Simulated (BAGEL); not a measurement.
# doublet [C2H2Cl2]+: levels of theory compared

We compute a comparison of 3 runs (UHF/STO-3G, ROHF/6-31G*, ROHF/def2-SVPD) of doublet [C2H2Cl2]+. 

The calculation is run with BAGEL 1.2.2.

**1. The molecule**

The species is [C2H2Cl2]+ (6 atoms), meant as a doublet with charge +1. SMILES of the parent species: `Cl/C=C/Cl`. The coordinates come from a PBE0-D4/def2-TZVP relaxation. That shape belongs to the parent species and isn't relaxed for this state.

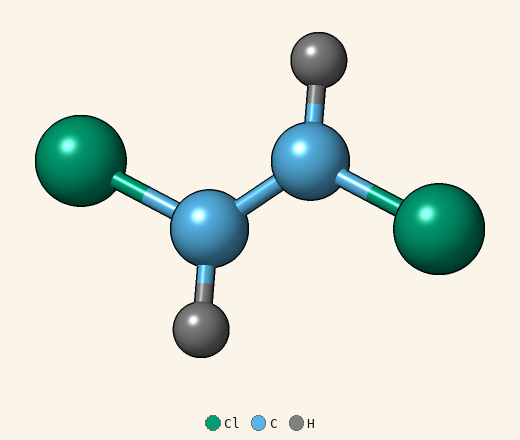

Viewed from a chosen angle; chlorine teal, carbon blue, hydrogen grey.

**2. The energy at UHF/STO-3G (density fitting with cc-pvqz-jkfit) (run 1)**

File hf.json:

```json
{ "bagel": [

{
  "title": "molecule",
  "basis": "sto-3g",
  "df_basis": "cc-pvqz-jkfit",
  "angstrom": true,
  "geometry": [
    { "atom": "Cl", "xyz": [       1.726250,      -0.267740,       1.230110 ] },
    { "atom": "C", "xyz": [       0.613530,      -0.235150,      -0.073010 ] },
    { "atom": "C", "xyz": [      -0.613540,       0.235140,       0.072990 ] },
    { "atom": "Cl", "xyz": [      -1.726280,       0.267740,      -1.230080 ] },
    { "atom": "H", "xyz": [       0.994090,      -0.624970,      -1.007430 ] },
    { "atom": "H", "xyz": [      -0.994050,       0.624960,       1.007430 ] }
  ]
},

{
  "title": "uhf",
  "charge": 1,
  "nopen": 1
},

{
  "title": "print",
  "file": "orbitals.molden",
  "orbitals": true
}

]}
```

Run with:

```console
$ BAGEL_NUM_THREADS=1 BAGEL hf.json > hf.out
```

What it wrote:

```text
* using 1 threads per process

  ===============================================================
  ===============================================================

  *** Geometry ***

  { "atom" : "Cl", "xyz" : [      3.262140,     -0.505955,      2.324571 ] },
  { "atom" : "C", "xyz" : [      1.159404,     -0.444369,     -0.137969 ] },
  { "atom" : "C", "xyz" : [     -1.159423,      0.444350,      0.137931 ] },
  { "atom" : "Cl", "xyz" : [     -3.262196,      0.505955,     -2.324514 ] },
  { "atom" : "H", "xyz" : [      1.878558,     -1.181022,     -1.903767 ] },
  { "atom" : "H", "xyz" : [     -1.878482,      1.181003,      1.903767 ] },

  Number of auxiliary basis functions:      610

  Since a DF basis is specified, we compute 2- and 3-index integrals:
    o Being stored without compression. Storage requirement is 0.004 GB

  Number of basis functions:       30
  Number of electrons      :       48

    * METHOD: MOLECULE                             0.30

  *** Open-shell HF ***

  === Nuclear Repulsion ===
   176.6549947737

      * DIIS with orbital gradients will be used.

  === UHF iteration (sto-3g) ===
      0       -984.56726647          0.04608437           0.06
      1       -984.71779581          0.02415324           0.06
      2       -984.75605510          0.01125947           0.06
      3       -984.76581976          0.00109342           0.06
      4       -984.76610446          0.00028410           0.06
      5       -984.76614524          0.00014838           0.06
      6       -984.76616292          0.00007193           0.06
      7       -984.76616946          0.00000600           0.06
      8       -984.76616949          0.00000091           0.06
      9       -984.76616950          0.00000027           0.06
     10       -984.76616950          0.00000009           0.06
     11       -984.76616950          0.00000004           0.06
     12       -984.76616950          0.00000003           0.06
     13       -984.76616950          0.00000001           0.06
     14       -984.76616950          0.00000000           0.06
    * SCF iteration converged.

    * S^2 (UHF) is 0.7531

    * Permanent dipole moment:
           (    0.000019,     0.000000,     0.000056) a.u.

    * METHOD: UHF                                  0.96

    * METHOD: PRINT                                0.00

  ===============================================================
```

Run time: 1.4 s. Hardware: 1 thread of Arm Neoverse V1, shared host.

**3. A single-point energy at ROHF/6-31G(d) (density fitting with cc-pvqz-jkfit, spherical functions) (run 2)**

File calc.json:

```json
{ "bagel" : [

{
  "title" : "molecule",
  "basis" : "6-31gs.json",
  "df_basis" : "cc-pvqz-jkfit",
  "angstrom" : true,
  "geometry" : [
    { "atom" : "Cl", "xyz" : [    1.726250,   -0.267740,    1.230110 ] },
    { "atom" : "C", "xyz" : [    0.613530,   -0.235150,   -0.073010 ] },
    { "atom" : "C", "xyz" : [   -0.613540,    0.235140,    0.072990 ] },
    { "atom" : "Cl", "xyz" : [   -1.726280,    0.267740,   -1.230080 ] },
    { "atom" : "H", "xyz" : [    0.994090,   -0.624970,   -1.007430 ] },
    { "atom" : "H", "xyz" : [   -0.994050,    0.624960,    1.007430 ] }
  ]
},
{
  "title" : "rohf",
  "charge" : 1,
  "nopen" : 1
},
{
  "title" : "print",
  "file" : "orbitals.molden",
  "orbitals" : true
}

]}
```

The basis set 6-31G* is read from a file made from the Basis Set Exchange's data (not shown).

Run with:

```console
$ BAGEL_NUM_THREADS=1 BAGEL calc.json > calc.out
```

What it wrote:

```text
* using 1 threads per process

  ===============================================================
  ===============================================================

  *** Geometry ***

  { "atom" : "Cl", "xyz" : [      3.262140,     -0.505955,      2.324571 ] },
  { "atom" : "C", "xyz" : [      1.159404,     -0.444369,     -0.137969 ] },
  { "atom" : "C", "xyz" : [     -1.159423,      0.444350,      0.137931 ] },
  { "atom" : "Cl", "xyz" : [     -3.262196,      0.505955,     -2.324514 ] },
  { "atom" : "H", "xyz" : [      1.878558,     -1.181022,     -1.903767 ] },
  { "atom" : "H", "xyz" : [     -1.878482,      1.181003,      1.903767 ] },

  Number of auxiliary basis functions:      610

  Since a DF basis is specified, we compute 2- and 3-index integrals:
    o Being stored without compression. Storage requirement is 0.023 GB

  Number of basis functions:       68
  Number of electrons      :       48

    * METHOD: MOLECULE                             0.37

  *** Open-shell HF ***

  === Nuclear Repulsion ===
   176.6549947737

      * DIIS with orbital gradients will be used.

  === ROHF iteration (6-31gs.json) ===
      0       -995.41120770          0.02568403           0.15
      1       -995.47123019          0.01360237           0.14
      2       -995.48384321          0.00926269           0.15
      3       -995.49257192          0.00125203           0.15
      4       -995.49328075          0.00062887           0.15
      5       -995.49354584          0.00032152           0.15
      6       -995.49364717          0.00006756           0.14
      7       -995.49369445          0.00002371           0.14
      8       -995.49369844          0.00000336           0.15
      9       -995.49370179          0.00000107           0.15
     10       -995.49370215          0.00000050           0.15
     11       -995.49370223          0.00000013           0.15
     12       -995.49370225          0.00000003           0.15
     13       -995.49370225          0.00000001           0.14
    * SCF iteration converged.

    * S^2 (ROHF) is 0.7500

    * Permanent dipole moment:
           (    0.000024,    -0.000001,     0.000056) a.u.

    * METHOD: ROHF                                 2.19

    * METHOD: PRINT                                0.01

  ===============================================================
```

Run time: 2.7 s. Hardware: 1 thread of Arm Neoverse V1, shared host.

**4. The energy at ROHF/def2-SVPD (density fitting with cc-pvqz-jkfit) (run 3)**

File input.json:

```json
{ "bagel" : [

{
  "title" : "molecule",
  "basis" : "def2-svpd.json",
  "df_basis" : "cc-pvqz-jkfit",
  "angstrom" : "true",
  "geometry" : [
    { "atom" : "Cl", "xyz" : [       1.726250,      -0.267740,       1.230110 ] },
    { "atom" : "C", "xyz" : [       0.613530,      -0.235150,      -0.073010 ] },
    { "atom" : "C", "xyz" : [      -0.613540,       0.235140,       0.072990 ] },
    { "atom" : "Cl", "xyz" : [      -1.726280,       0.267740,      -1.230080 ] },
    { "atom" : "H", "xyz" : [       0.994090,      -0.624970,      -1.007430 ] },
    { "atom" : "H", "xyz" : [      -0.994050,       0.624960,       1.007430 ] }
  ]
},

{ "title" : "rohf", "charge" : 1, "nopen" : 1 },

{ "title" : "print", "file" : "orbitals.molden", "orbitals" : "true" }

]}
```

The basis set def2-SVPD is read from a file made from the Basis Set Exchange's data (not shown).

Run with:

```console
$ BAGEL_NUM_THREADS=1 BAGEL input.json > input.out
```

What it wrote:

```text
* using 1 threads per process

  ===============================================================
  ===============================================================

  *** Geometry ***

  { "atom" : "Cl", "xyz" : [      3.262140,     -0.505955,      2.324571 ] },
  { "atom" : "C", "xyz" : [      1.159404,     -0.444369,     -0.137969 ] },
  { "atom" : "C", "xyz" : [     -1.159423,      0.444350,      0.137931 ] },
  { "atom" : "Cl", "xyz" : [     -3.262196,      0.505955,     -2.324514 ] },
  { "atom" : "H", "xyz" : [      1.878558,     -1.181022,     -1.903767 ] },
  { "atom" : "H", "xyz" : [     -1.878482,      1.181003,      1.903767 ] },

  Number of auxiliary basis functions:      610

  Since a DF basis is specified, we compute 2- and 3-index integrals:
    o Being stored without compression. Storage requirement is 0.059 GB

  Number of basis functions:      110
  Number of electrons      :       48

    * METHOD: MOLECULE                             0.41

  *** Open-shell HF ***

  === Nuclear Repulsion ===
   176.6549947737

      * DIIS with orbital gradients will be used.

  === ROHF iteration (def2-svpd.json) ===
      0       -995.11502828          0.01965113           0.27
      1       -995.17905490          0.00842397           0.27
      2       -995.18884452          0.00608937           0.27
      3       -995.19480891          0.00103573           0.27
      4       -995.19565084          0.00049616           0.28
      5       -995.19601663          0.00021038           0.26
      6       -995.19611979          0.00006189           0.26
      7       -995.19616237          0.00002065           0.26
      8       -995.19616918          0.00000324           0.26
      9       -995.19617215          0.00000090           0.26
     10       -995.19617283          0.00000040           0.27
     11       -995.19617280          0.00000015           0.27
     12       -995.19617288          0.00000002           0.27
     13       -995.19617286          0.00000001           0.27
    * SCF iteration converged.

    * S^2 (ROHF) is 0.7500

    * Permanent dipole moment:
           (    0.000024,    -0.000001,     0.000054) a.u.

    * METHOD: ROHF                                 3.96

    * METHOD: PRINT                                0.03

  ===============================================================
```

Run time: 4.8 s. Hardware: 1 thread of Arm Neoverse V1, shared host; peak memory 0.17 GiB.

**5. Overview of the runs**

```csv
run,level,energy (Eh),⟨S²⟩,wall time
1,UHF/STO-3G (density fitting with cc-pvqz-jkfit),-984.766170,0.753,1.4 s
2,"ROHF/6-31G* (density fitting with cc-pvqz-jkfit, spherical functions)",-995.493702,0.750,2.7 s
3,ROHF/def2-SVPD (density fitting with cc-pvqz-jkfit),-995.196173,0.750,4.8 s
```

**6. What came out**

```
           quantity          value
run 3: total energy  -995.19617 Eh
        run 3: ⟨S²⟩          0.750
```

In words: In run 1 the basis is minimal, so the values are rough. All runs together took 8.9 s, the longest 4.8 s.
